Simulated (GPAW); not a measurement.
# PtTe: crystal density minus free atoms

PtTe, hexagonal, space group P6₃/mmc (No. 194); a = 3.732 Å and c = 7.252 Å. Plotted is the PBE density from GPAW (a 450 eV cutoff and 7 × 7 × 3 k-points) minus the superposed densities of free spherical atoms, in a plane that holds the shortest Pt–Te distance. The geometry is the one relaxed with PBE. Red marks more electrons than in the free atoms, blue fewer; grey discs hide the 0.65 Å about each nucleus in or near the plane.

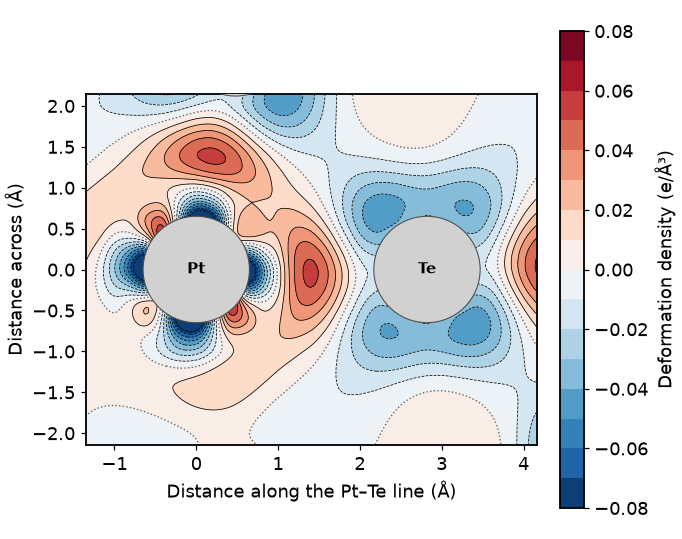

Pt and Te are 2.82 Å apart, and the deformation density between them is highest about halfway, at 0.058 e/Å³. Counted over the region closer to an atom than to any other, the charges are Pt −0.11 e and Te +0.11 e (positive where electrons were lost). Charges counted in this way are much smaller than oxidation numbers. The run says nothing on whether this crystal structure is the stable one.

Unless a measurement is named, the values are calculated.

Cost of the run (GPAW, SCF and density, PBE, TePt, 4 atoms, k-mesh 7×7×3, cutoff 450 eV): 17 s of wall time on 4 MPI ranks of Arm Neoverse N1, shared host.
